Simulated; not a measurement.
# Al7Tl: one candidate of a structure search, part 3 of 4

The task: take a trial cell of Al7Tl to zero force and stress, then test the end with a random kick.

DFT PBE, scalar-relativistic, plane waves, PAW. The steps go on from the part before.

### 8 Random kick, then relaxation

Atoms are moved at random (σ = 0.15 Å a coordinate) and the cell is strained at random (σ = 1.5 % a component).

File input.yaml:

```yaml
crystal:
  lattice:
    - [5.5853187075, 0.0093982885, -0.0533287951]
    - [0.0093982885, 5.5138154066, 0.0301801365]
    - [-0.0533287951, 0.0301801365, 5.452959865]
  atoms:
    - { symbol: Al, position: [0.5193171272, 0.0193616526, -0.0150272157] }
    - { symbol: Al, position: [0.021238741, 0.506540762, -0.0475188183] }
    - { symbol: Al, position: [0.0173103, -0.0082479204, 0.5039326522] }
    - { symbol: Al, position: [-0.0505697444, 0.5004083949, 0.5161055621] }
    - { symbol: Al, position: [0.5241830102, -0.0365225334, 0.4859663585] }
    - { symbol: Al, position: [0.4520524908, 0.5011996685, 1.0583055526] }
    - { symbol: Al, position: [0.5233510962, 0.5026393871, 0.4871824495] }
    - { symbol: Tl, position: [0.993116979, 0.0146205888, 0.0110534591] }
basis:
  ecutwfc: 420
kpoints:
  mp_grid: { grid: [4, 4, 4] }
hamiltonian:
  xc: pbe
scf:
  occupations: { method: gaussian, width: 0.2 }
  lower_state_search: "off"
output:
  forces: true
  stress: true
  eigenvalues: true
relax:
  adjacent_minimum: "off"
  f_tol: 0.025
  max_steps: 60
  cell: { stress_tol: 0.25 }
```

The run is started by

```
dft run input.yaml --threads 1 --pin off --max-ram 2048MiB --backend cpu --events-out ev --progress --plain --runs-dir out
```

The log of the run:

```text
Warning: RAYON_NUM_THREADS=1 ignored (pool sized by the plan → 1); use --threads N
Engine: dft, aarch64-unknown-linux-gnu
Pseudopotentials: kind: paw
Pseudopotential: Al, paw, valence charge 3, recommended cutoff 420 eV (normal), Al.paw
Pseudopotential: Tl, paw, valence charge 13, recommended cutoff 420 eV (normal), Tl.paw
Functional definition: PBE
  parameter kappa = 0.804
  parameter beta = 0.06672455060314922
  exchange = pbe_x(kappa = kappa, mu = beta*pi^2/3)
  correlation = pbe_c(beta = beta)
Crystal: 8 atoms, lattice volume = 167.910 Å³
Basis set: ecut = 420 eV, 3285 PW (Γ), exchange–correlation on 80×80×80 points (8 copies of the dense FFT grid, shifted against one another)
Bands: 25, of which v1, the nominal top of the filled ones, is band 17 counted from 1 (16 counted from 0)
Symmetry: 1 space group operations
Space group: P1 (ITA 1), of the structure as read, at distance tolerance 5.5e-5 Å
k-points: 36 of 64 (time reversal used)
Non-local potential: Al, projectors of the file, l = 0: 2, l = 1: 2, l = 2: 1
Non-local potential: Tl, projectors of the file, l = 0: 2, l = 1: 2, l = 2: 2, l = 3: 1
PAW form: soft (Blöchl's): semilocal exchange-correlation on the pseudo side does not see the compensation charge
PAW one-centre angular grid: Al, 110 points (default); XC on 64 Gauss nodes
PAW one-centre angular grid: Tl, 590 points (default); XC on 64 Gauss nodes
Initial density: superposition of atomic densities (neutral atoms: chi_scale 0, normalization atom), corrected by the library's trained network
Initial wavefunctions: pseudopotential atomic-orbital guess
Functional: x = pbe(κ = 0.804, μ = 0.2195149727645171), c = pbe(β = 0.06672455060314922)
SCF iter   1: F=—  HF=-15202.214959 eV  |F-HF|=—  |Δ(HF+E_count)|=         —  Δρ=2.66e-3  dr2=1.91e-2  ethr=1.77e-3  ⟨swp⟩=8.4  Hψ=5144  notcnv=0
preconditioner: auto → Kerker (q_TF=auto, 2.091 Å⁻¹)  [metal: Δε(μ)=0.010 eV  Ē_g=8.298 eV  σ=0.200 eV  W_gap=0.03  n_scr=26 (ndim 8)  ℏωp=16.7 eV  f_vac=0.000  D(μ)=4.42/eV (n_scr^D=26)]
SCF iter   2: F=—  HF=-15202.213584 eV  |F-HF|=—  |Δ(HF+E_count)|=   1.38e-3  Δρ=1.66e-3  dr2=7.17e-3  ethr=5.61e-5  ⟨swp⟩=1.1  Hψ=1194  notcnv=0
SCF iter   3: F=—  HF=-15202.212555 eV  |F-HF|=—  |Δ(HF+E_count)|=   1.03e-3  Δρ=2.50e-4  dr2=1.68e-4  ethr=2.11e-5  ⟨swp⟩=2.5  Hψ=1279  notcnv=0
SCF iter   4: F=—  HF=-15202.212547 eV  |F-HF|=—  |Δ(HF+E_count)|=   8.79e-6  Δρ=7.19e-5  dr2=1.31e-5  ethr=4.95e-7  ⟨swp⟩=1.5  Hψ=1003  notcnv=0
SCF iter   5: F=—  HF=-15202.212552 eV  |F-HF|=—  |Δ(HF+E_count)|=   5.52e-6  Δρ=1.29e-5  dr2=3.12e-7  ethr=3.85e-8  ⟨swp⟩=2.4  Hψ=1397  notcnv=0
SCF iter   6: F=-15202.212552 eV  HF=-15202.212552 eV  |F-HF|=1.37e-8  |Δ(HF+E_count)|=   2.24e-8  Δρ=3.22e-6  dr2=2.37e-8  ethr=2.94e-10  ⟨swp⟩=8.6  Hψ=4538  notcnv=0
SCF 1 converged in 6 iterations: F = -15202.212552 eV  dr2 = 2.37e-8
relax step   1: F+E_penalty+E_count = -15202.21255221 eV  Δ(F+E_penalty+E_count) = +0.000e0 eV  max|allowed force component| = 2.162e0 eV/Å  Δτ_max = 0.0000 Å  P = +4.787 GPa  Ω = 167.910 Å³  (6 SCF iters, dr2 threshold 1.00e-7 eV, accepted)
Crystal: 8 atoms, lattice volume = 166.016 Å³
Basis set: ecut = 420 eV, 3227 PW (Γ), exchange–correlation on 80×80×80 points (8 copies of the dense FFT grid, shifted against one another)
Initial density: handed on by an earlier stage of this run
Initial wavefunctions: those handed on with the density
iter 1 solved again at ethr=5.69e-4 eV; its pass at ethr=3.10e-3 eV (dr2=1.93e-1 eV) is discarded
SCF iter   1: F=—  HF=-15203.379931 eV  |F-HF|=—  |Δ(HF+E_count)|=         —  Δρ=7.14e-3  dr2=1.96e-1  ethr=5.69e-4  ⟨swp⟩=1.0  Hψ=6175  notcnv=0
preconditioner: auto → Kerker (q_TF=auto, 2.095 Å⁻¹)  [metal: Δε(μ)=0.023 eV  Ē_g=8.338 eV  σ=0.200 eV  W_gap=0.07  n_scr=26 (ndim 8)  ℏωp=16.8 eV  f_vac=0.000  D(μ)=4.24/eV (n_scr^D=26)]
SCF iter   2: F=—  HF=-15203.341462 eV  |F-HF|=—  |Δ(HF+E_count)|=   3.85e-2  Δρ=4.09e-3  dr2=6.41e-2  ethr=5.69e-4  ⟨swp⟩=1.0  Hψ=900  notcnv=0
SCF iter   3: F=—  HF=-15203.324424 eV  |F-HF|=—  |Δ(HF+E_count)|=   1.70e-2  Δρ=4.48e-4  dr2=4.86e-4  ethr=1.89e-4  ⟨swp⟩=2.3  Hψ=1261  notcnv=0
SCF iter   4: F=—  HF=-15203.324479 eV  |F-HF|=—  |Δ(HF+E_count)|=   5.54e-5  Δρ=1.07e-4  dr2=2.33e-5  ethr=1.43e-6  ⟨swp⟩=2.8  Hψ=1523  notcnv=0
SCF iter   5: F=—  HF=-15203.324480 eV  |F-HF|=—  |Δ(HF+E_count)|=   7.68e-7  Δρ=2.12e-5  dr2=9.33e-7  ethr=6.86e-8  ⟨swp⟩=2.1  Hψ=1413  notcnv=0
SCF iter   6: F=-15203.324480 eV  HF=-15203.324480 eV  |F-HF|=2.65e-8  |Δ(HF+E_count)|=   3.67e-9  Δρ=6.17e-6  dr2=7.88e-8  ethr=2.35e-9  ⟨swp⟩=6.6  Hψ=3799  notcnv=0
SCF 2 converged in 6 iterations: F = -15203.324480 eV  dr2 = 7.88e-8
relax step   2: F+E_penalty+E_count = -15203.32448021 eV  Δ(F+E_penalty+E_count) = -1.112e0 eV  max|allowed force component| = 1.162e0 eV/Å  Δτ_max = 0.1926 Å  P = +2.259 GPa  Ω = 166.016 Å³  energy of the carried Pulay correction = +5.554e-4 eV  (6 SCF iters, dr2 threshold 8.00e-7 eV, accepted)
Crystal: 8 atoms, lattice volume = 165.154 Å³
Basis set: ecut = 420 eV, 3215 PW (Γ), exchange–correlation on 80×80×80 points (8 copies of the dense FFT grid, shifted against one another)
iter 1 solved again at ethr=1.90e-4 eV; its pass at ethr=3.10e-3 eV (dr2=6.45e-2 eV) is discarded
SCF iter   1: F=—  HF=-15203.801715 eV  |F-HF|=—  |Δ(HF+E_count)|=         —  Δρ=5.00e-3  dr2=6.44e-2  ethr=1.90e-4  ⟨swp⟩=1.0  Hψ=6063  notcnv=0
preconditioner: auto → Kerker (q_TF=auto, 2.096 Å⁻¹)  [metal: Δε(μ)=0.039 eV  Ē_g=8.359 eV  σ=0.200 eV  W_gap=0.11  n_scr=26 (ndim 8)  ℏωp=16.8 eV  f_vac=0.000  D(μ)=3.84/eV (n_scr^D=26)]
SCF iter   2: F=—  HF=-15203.790208 eV  |F-HF|=—  |Δ(HF+E_count)|=   1.15e-2  Δρ=3.04e-3  dr2=2.35e-2  ethr=1.89e-4  ⟨swp⟩=1.0  Hψ=900  notcnv=0
SCF iter   3: F=—  HF=-15203.783904 eV  |F-HF|=—  |Δ(HF+E_count)|=   6.30e-3  Δρ=2.45e-4  dr2=1.15e-4  ethr=6.92e-5  ⟨swp⟩=2.6  Hψ=1286  notcnv=0
SCF iter   4: F=—  HF=-15203.783930 eV  |F-HF|=—  |Δ(HF+E_count)|=   2.59e-5  Δρ=4.95e-5  dr2=4.14e-6  ethr=3.37e-7  ⟨swp⟩=2.3  Hψ=1496  notcnv=0
SCF iter   5: F=-15203.783929 eV  HF=-15203.783930 eV  |F-HF|=1.25e-7  |Δ(HF+E_count)|=   1.84e-7  Δρ=1.21e-5  dr2=2.73e-7  ethr=2.35e-9  ⟨swp⟩=7.2  Hψ=4433  notcnv=0
SCF 3 converged in 5 iterations: F = -15203.783929 eV  dr2 = 2.73e-7
relax step   3: F+E_penalty+E_count = -15203.78392946 eV  Δ(F+E_penalty+E_count) = -4.594e-1 eV  max|allowed force component| = 6.845e-1 eV/Å  Δτ_max = 0.1944 Å  P = +0.954 GPa  Ω = 165.154 Å³  energy of the carried Pulay correction = +8.102e-4 eV  (5 SCF iters, dr2 threshold 8.00e-7 eV, accepted)
[... from here on, the SCF cycles and remarks between the steps are left out ...]
relax step   4: F+E_penalty+E_count = -15204.14184421 eV  Δ(F+E_penalty+E_count) = -3.579e-1 eV  max|allowed force component| = 4.473e-1 eV/Å  Δτ_max = 0.2000 Å  P = +0.353 GPa  Ω = 162.246 Å³  energy of the carried Pulay correction = +1.680e-3 eV  (5 SCF iters, dr2 threshold 8.00e-7 eV, accepted)
relax step   5: F+E_penalty+E_count = -15204.55230637 eV  Δ(F+E_penalty+E_count) = -4.105e-1 eV  max|allowed force component| = 6.452e-1 eV/Å  Δτ_max = 0.2000 Å  P = -0.203 GPa  Ω = 158.200 Å³  energy of the carried Pulay correction = +2.916e-3 eV  (5 SCF iters, dr2 threshold 8.00e-7 eV, accepted)
relax step   6: F+E_penalty+E_count = -15204.85969258 eV  Δ(F+E_penalty+E_count) = -3.074e-1 eV  max|allowed force component| = 5.340e-1 eV/Å  Δτ_max = 0.1952 Å  P = -0.211 GPa  Ω = 154.077 Å³  energy of the carried Pulay correction = +4.207e-3 eV  (5 SCF iters, dr2 threshold 8.00e-7 eV, accepted)
relax step   7: F+E_penalty+E_count = -15205.05044427 eV  Δ(F+E_penalty+E_count) = -1.908e-1 eV  max|allowed force component| = 2.352e-1 eV/Å  Δτ_max = 0.2000 Å  P = +0.098 GPa  Ω = 150.721 Å³  energy of the carried Pulay correction = +5.283e-3 eV  (5 SCF iters, dr2 threshold 8.00e-7 eV, accepted)
relax step   8: F+E_penalty+E_count = -15205.14716601 eV  Δ(F+E_penalty+E_count) = -9.672e-2 eV  max|allowed force component| = 9.556e-2 eV/Å  Δτ_max = 0.1575 Å  P = +0.782 GPa  Ω = 148.141 Å³  energy of the carried Pulay correction = +6.126e-3 eV  (5 SCF iters, dr2 threshold 8.00e-7 eV, accepted)
relax step   9: F+E_penalty+E_count = -15205.19491107 eV  Δ(F+E_penalty+E_count) = -4.775e-2 eV  max|allowed force component| = 1.839e-1 eV/Å  Δτ_max = 0.1908 Å  P = +0.337 GPa  Ω = 150.325 Å³  energy of the carried Pulay correction = +5.411e-3 eV  (5 SCF iters, dr2 threshold 8.00e-7 eV, accepted)
relax step  10: F+E_penalty+E_count = -15205.21594698 eV  Δ(F+E_penalty+E_count) = -2.104e-2 eV  max|allowed force component| = 5.813e-2 eV/Å  Δτ_max = 0.0529 Å  P = -0.366 GPa  Ω = 151.583 Å³  energy of the carried Pulay correction = +5.004e-3 eV  (5 SCF iters, dr2 threshold 8.00e-7 eV, accepted)
relax step  11: F+E_penalty+E_count = -15205.21581956 eV  Δ(F+E_penalty+E_count) = +1.274e-4 eV  max|allowed force component| = 9.427e-2 eV/Å  Δτ_max = 0.2000 Å  P = -0.100 GPa  Ω = 150.790 Å³  energy of the carried Pulay correction = +5.260e-3 eV  (5 SCF iters, dr2 threshold 8.00e-7 eV, rejected (line search))
relax step  12: F+E_penalty+E_count = -15205.23056470 eV  Δ(F+E_penalty+E_count) = -1.462e-2 eV  max|allowed force component| = 5.445e-2 eV/Å  Δτ_max = 0.0950 Å  P = +0.102 GPa  Ω = 150.358 Å³  energy of the carried Pulay correction = +5.401e-3 eV  (7 SCF iters, accepted)
relax step  13: F+E_penalty+E_count = -15205.23564786 eV  Δ(F+E_penalty+E_count) = -5.083e-3 eV  max|allowed force component| = 9.186e-2 eV/Å  Δτ_max = 0.0968 Å  P = +0.095 GPa  Ω = 150.669 Å³  energy of the carried Pulay correction = +5.300e-3 eV  (5 SCF iters, dr2 threshold 3.41e-7 eV, accepted)
relax step  14: F+E_penalty+E_count = -15205.24011795 eV  Δ(F+E_penalty+E_count) = -4.470e-3 eV  max|allowed force component| = 1.585e-2 eV/Å  Δτ_max = 0.0218 Å  P = +0.058 GPa  Ω = 150.795 Å³  energy of the carried Pulay correction = +5.259e-3 eV  (4 SCF iters, dr2 threshold 5.27e-7 eV, accepted)
relax step  15: F+E_penalty+E_count = -15205.24269024 eV  Δ(F+E_penalty+E_count) = -2.572e-3 eV  max|allowed force component| = 1.904e-2 eV/Å  Δτ_max = 0.0371 Å  P = -0.022 GPa  Ω = 151.134 Å³  energy of the carried Pulay correction = +5.149e-3 eV  (6 SCF iters, accepted)
relax step  16: F+E_penalty+E_count = -15205.24687686 eV  Δ(F+E_penalty+E_count) = -4.187e-3 eV  max|allowed force component| = 4.250e-2 eV/Å  Δτ_max = 0.0926 Å  P = -0.093 GPa  Ω = 151.747 Å³  energy of the carried Pulay correction = +4.952e-3 eV  (5 SCF iters, dr2 threshold 1.66e-7 eV, accepted)
relax step  17: F+E_penalty+E_count = -15205.25316819 eV  Δ(F+E_penalty+E_count) = -6.291e-3 eV  max|allowed force component| = 6.788e-2 eV/Å  Δτ_max = 0.0901 Å  P = -0.087 GPa  Ω = 151.967 Å³  energy of the carried Pulay correction = +4.881e-3 eV  (5 SCF iters, dr2 threshold 8.00e-7 eV, accepted)
relax step  18: F+E_penalty+E_count = -15205.26608714 eV  Δ(F+E_penalty+E_count) = -1.292e-2 eV  max|allowed force component| = 4.282e-2 eV/Å  Δτ_max = 0.0541 Å  P = +0.004 GPa  Ω = 151.551 Å³  energy of the carried Pulay correction = +5.015e-3 eV  (5 SCF iters, dr2 threshold 8.00e-7 eV, accepted)
relax step  19: F+E_penalty+E_count = -15205.26987053 eV  Δ(F+E_penalty+E_count) = -3.783e-3 eV  max|allowed force component| = 3.988e-2 eV/Å  Δτ_max = 0.0375 Å  P = -0.071 GPa  Ω = 151.141 Å³  energy of the carried Pulay correction = +5.147e-3 eV  (5 SCF iters, dr2 threshold 8.00e-7 eV, accepted)
relax step  20: F+E_penalty+E_count = -15205.27186715 eV  Δ(F+E_penalty+E_count) = -1.997e-3 eV  max|allowed force component| = 2.449e-2 eV/Å  Δτ_max = 0.0441 Å  P = +0.036 GPa  Ω = 151.029 Å³  energy of the carried Pulay correction = +5.183e-3 eV  (5 SCF iters, dr2 threshold 8.00e-7 eV, accepted)
relax step  21: F+E_penalty+E_count = -15205.27354210 eV  Δ(F+E_penalty+E_count) = -1.675e-3 eV  max|allowed force component| = 8.104e-3 eV/Å  Δτ_max = 0.0283 Å  P = +0.023 GPa  Ω = 151.076 Å³  energy of the carried Pulay correction = +5.168e-3 eV  (5 SCF iters, dr2 threshold 2.70e-7 eV, accepted)
Basis set: ecut = 420 eV, 2961 PW (Γ), exchange–correlation on 80×72×80 points (8 copies of the dense FFT grid, shifted against one another)
Initial wavefunctions: pseudopotential atomic-orbital guess (no wavefunctions were taken with the density)
iter 1 solved again at ethr=1.82e-7 eV; its pass at ethr=3.10e-3 eV (dr2=6.19e-5 eV) is discarded
SCF iter   1: F=—  HF=-15205.279756 eV  |F-HF|=—  |Δ(HF+E_count)|=         —  Δρ=1.51e-4  dr2=3.82e-6  ethr=1.82e-7  ⟨swp⟩=3.2  Hψ=6927  notcnv=0
preconditioner: auto → Kerker (q_TF=auto, 2.128 Å⁻¹)  [metal: Δε(μ)=0.157 eV  Ē_g=8.613 eV  σ=0.200 eV  W_gap=0.42  n_scr=22 (ndim 8)  ℏωp=17.6 eV  f_vac=0.000  D(μ)=2.37/eV (n_scr^D=12)]
SCF iter   2: F=—  HF=-15205.279724 eV  |F-HF|=—  |Δ(HF+E_count)|=   3.14e-5  Δρ=7.98e-5  dr2=1.04e-6  ethr=1.12e-8  ⟨swp⟩=2.8  Hψ=1558  notcnv=0
SCF iter   3: F=—  HF=-15205.279737 eV  |F-HF|=—  |Δ(HF+E_count)|=   1.23e-5  Δρ=3.74e-6  dr2=4.40e-9  ethr=3.06e-9  ⟨swp⟩=2.0  Hψ=1457  notcnv=0
SCF iter   4: F=-15205.279737 eV  HF=-15205.279737 eV  |F-HF|=1.33e-10  |Δ(HF+E_count)|=   2.19e-8  Δρ=6.89e-7  dr2=4.29e-10  ethr=5.88e-12  ⟨swp⟩=5.4  Hψ=3525  notcnv=0
SCF 22 converged in 4 iterations: F = -15205.279737 eV  dr2 = 4.29e-10
relax step  22: F+E_penalty+E_count = -15205.27973659 eV  Δ(F+E_penalty+E_count) = -6.194e-3 eV  max|allowed force component| = 8.046e-3 eV/Å  Δτ_max = 0.0000 Å  P = +0.058 GPa  Ω = 151.076 Å³  stress off target by 2.22e-1 GPa  SCF on the basis re-selected at this cell (its energy is not comparable with the rows above)  (4 SCF iters)
basis re-selected at this cell: Δ(F+E_penalty+E_count) = -6.194e-3 eV, ΔP = +0.035 GPa vs the last step (what re-selecting the basis moved, of the pressure what is left beyond the Pulay correction that the steps carried, after the strain that the cell walked since its last selection, with what the two solves' SCF thresholds leave and, on support functions, any second-order correction that the steps lacked; it is no measure of the basis error at this ecutwfc). The dense FFT grid was sized anew with the basis: this SCF ran on 40×36×40 points, the steps before it on 40×40×40, so part of this shift can come from that change (see relax.cell in the input reference). This SCF's stress stands 2.22e-1 GPa from its target on what of the cell is left free (relax.cell.stress_tol is 2.50e-1 GPa) and its largest allowed force component is 8.05e-3 eV/Å (relax.f_tol is 2.50e-2 eV/Å): within both
SCF converged after 4 iterations
Free energy (F): -15205.279737 eV
Harris-Foulkes:  -15205.279737 eV  (|F-HF|=1.33e-10)
Internal energy: -15205.232263 eV  (E = F + TS)
E sigma→0 (E₀):  -15205.256000 eV
Entropy (-TS):   -0.047474 eV (-5.934 meV/atom)
Fermi energy:    7.993253 eV
--- Per-component energies (eV) ---
  E_band       = 51.464484
  E_kinetic    = 487.511362
  E_local      = -1244.300082  (includes V_loc(G=0)·N_el)
  E_nonlocal   = 390.107192
  E_hartree    = 529.663897
  E_xc         = -505.483303
  E_vxc        = -340.688638  (∫ρ·V_xc dr)
  E_paw        = -13436.593517  (= ΣΔE_a)
  E_vpaw       = -300.493237  (= ΣTr[D̂ρ^β])
  E_aug_tail   = 0.000020  (compensation charges beyond the density's cutoff)
  E_ewald      = -1426.137832
  E_smearing   = -0.047474  (= −TS)
  E_closure    = -0.000000  (closes the sum)
  Σ components = -15205.279737   (vs F -15205.279737, Δ=0.00e0)
--- Forces (eV/Å), atoms counted from 1 ---
  atom   1  Al     0.00022080    -0.00099671     0.00345696
  atom   2  Al    -0.00000896     0.00660798     0.00241647
  atom   3  Al     0.00107044    -0.00744252     0.00015433
  atom   4  Al     0.00030587    -0.00188460    -0.00114980
  atom   5  Al     0.00179948    -0.00434188    -0.00225300
  atom   6  Al     0.00161774    -0.00428128    -0.00581838
  atom   7  Al     0.00111639     0.00429368    -0.00121659
  atom   8  Tl    -0.00612132     0.00804650     0.00440944
  max |Σ_I F_I| component: 1.17e-6 eV/Å
--- Stress (GPa, compression-positive) ---
        0.025462       0.088252       0.040361
        0.088252       0.034146       0.103618
        0.040361       0.103618       0.114714
  P = ⅓ Tr σ = 0.0581 GPa (0.581 kbar)
--- Band table (eV; the first three rows and the last of 36) ---
  k-point 0: bands = ["-3.9773", "-3.8401", "-3.8210", "-3.7754", "-3.7482", "-2.7349", "1.7454", "2.5072", "2.6369", "2.8380", "3.4770", "3.6039", "5.8245", "6.0100", "6.6393", "6.9516", "7.2975", "7.5685", "8.3912", "8.6659", "9.1583", "9.3095", "9.3832", "9.6876", "10.7463"]
  k-point 1: bands = ["-3.9554", "-3.8397", "-3.8252", "-3.7765", "-3.7499", "-2.4173", "0.2129", "2.2722", "2.9952", "3.3502", "4.1605", "4.3825", "5.0055", "5.4421", "6.0764", "6.9731", "7.5191", "7.8887", "8.4487", "8.7910", "9.2861", "9.4995", "9.9502", "11.0688", "11.2781"]
  k-point 2: bands = ["-3.9351", "-3.8403", "-3.8291", "-3.7773", "-3.7512", "-1.6245", "-1.2106", "2.6636", "3.2311", "3.5942", "3.8526", "4.2657", "4.4038", "5.7276", "6.0622", "7.0063", "7.0439", "8.4827", "8.8177", "9.8557", "9.9504", "10.4015", "10.4633", "11.0815", "11.1749"]
  k-point 35: bands = ["-3.9172", "-3.8590", "-3.8192", "-3.7771", "-3.7561", "-0.1018", "0.4895", "1.0119", "1.4441", "1.9218", "2.0856", "2.3104", "2.5018", "8.5997", "8.7014", "9.2490", "9.5538", "10.2927", "10.4191", "10.7491", "11.0403", "11.4966", "11.5352", "11.7182", "11.8956"]
--- Relaxed structure (21 steps of the walk, 20 accepted, 1 SCFs on fresh bases) ---
  F+E_penalty+E_count = -15205.27973659 eV   max|allowed force component| = 8.046e-3 eV/Å   (the final SCF, on the basis selected at the relaxed cell)
  cell:  # Å, volume = 151.0757 Å³
    - [5.450821734464987, 0.27399085438091325, 0.30156620104913584]
    - [0.278300396665038, 5.12215979904444, 0.5901361316417734]
    - [0.29545006440215305, 0.5783288613306429, 5.505587662931663]
  atoms:
    - { symbol: Al, position: [0.6364586037064714, 0.015654344562381083, -0.07050721648446703] }
    - { symbol: Al, position: [-0.12558466656319742, 0.5388223817344134, -0.20546815977725186] }
    - { symbol: Al, position: [0.10153856284631113, 0.04126556861484512, 0.6476462905169316] }
    - { symbol: Al, position: [-0.14557427425451128, 0.4837911827621756, 0.31374881409129646] }
    - { symbol: Al, position: [0.607854433407583, -0.017647676006344377, 0.4528621369118053] }
    - { symbol: Al, position: [0.4163688027926751, 0.4762247617412493, 1.0978432860018652] }
    - { symbol: Al, position: [0.3846844099220405, 0.48713727895447334, 0.6037114352861893] }
    - { symbol: Tl, position: [1.1242541281426273, -0.02524784226319362, 0.160163413453631] }
```

It took 5.8 min on 1 thread of Arm Neoverse V1, shared host; peak memory 0.48 GiB.

The steps of the relaxation:

| step | E - E(step 1) (eV/cell) | largest force component (eV/Å) | pressure (GPa) | volume (Å³) |
| --- | --- | --- | --- | --- |
| 1 | 0.0000 | 2.1624 | 4.79 | 167.91 |
| 2 | -1.1119 | 1.1618 | 2.26 | 166.02 |
| 3 | -1.5714 | 0.6845 | 0.95 | 165.15 |
| 4 | -1.9293 | 0.4473 | 0.35 | 162.25 |
| 5 | -2.3398 | 0.6452 | -0.20 | 158.20 |
| 6 | -2.6471 | 0.5340 | -0.21 | 154.08 |
| 7 | -2.8379 | 0.2352 | 0.10 | 150.72 |
| 8 | -2.9346 | 0.0956 | 0.78 | 148.14 |
| 9 | -2.9824 | 0.1839 | 0.34 | 150.32 |
| 10 | -3.0034 | 0.0581 | -0.37 | 151.58 |
| 11 | -3.0033 | 0.0943 | -0.10 | 150.79 |
| 12 | -3.0180 | 0.0545 | 0.10 | 150.36 |
| 13 | -3.0231 | 0.0919 | 0.10 | 150.67 |
| 14 | -3.0276 | 0.0159 | 0.06 | 150.79 |
| 15 | -3.0301 | 0.0190 | -0.02 | 151.13 |
| 16 | -3.0343 | 0.0425 | -0.09 | 151.75 |
| 17 | -3.0406 | 0.0679 | -0.09 | 151.97 |
| 18 | -3.0535 | 0.0428 | 0.00 | 151.55 |
| 19 | -3.0573 | 0.0399 | -0.07 | 151.14 |
| 20 | -3.0593 | 0.0245 | 0.04 | 151.03 |
| 21 | -3.0610 | 0.0081 | 0.02 | 151.08 |
| 22 | -3.0672 | 0.0080 | 0.06 | 151.08 |

Step 1 is the start. Step 22 repeats the geometry before it on a plane-wave basis chosen anew for that cell, so its energy need not be comparable with the rows above. Step 11 was tried and not accepted.

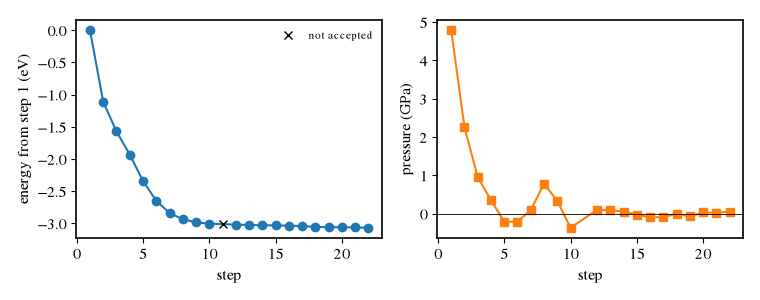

Energy and pressure along the relaxation.

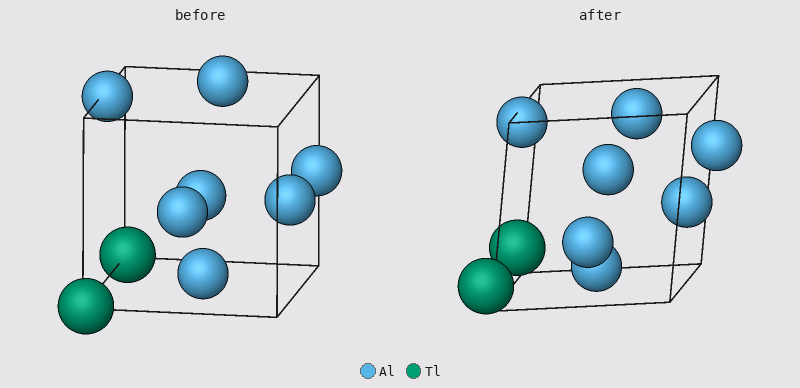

The structure before (left) and after (right) the relaxation, drawn at the same scale.

|  | before | after | change |
| --- | --- | --- | --- |
| a (Å) | 5.586 | 5.466 | -2.1 % |
| b (Å) | 5.514 | 5.164 | -6.4 % |
| c (Å) | 5.453 | 5.544 | +1.7 % |
| α (°) | 89.37 | 77.30 | -13.5 % |
| β (°) | 91.11 | 83.50 | -8.3 % |
| γ (°) | 89.81 | 83.70 | -6.8 % |
| volume (Å³/atom) | 20.99 | 18.88 | -10.0 % |
| shortest distance (Å) | 2.365 | 2.708 | +14.5 % |
| space group (0.01 Å) | P1 | P1 | same |

Against the unmoved cell on the same mesh the energy changed by -217.7 meV/atom and the volume by -12.2 %. At a tolerance of 0.1 Å, which suits this loose relaxation, its space group is P1. The end is relaxed again on a finer mesh, to see whether the gain is real. In a metal a coarse mesh leaves noise of tens of meV/atom between unlike cells.

[end of part 3 of 4]
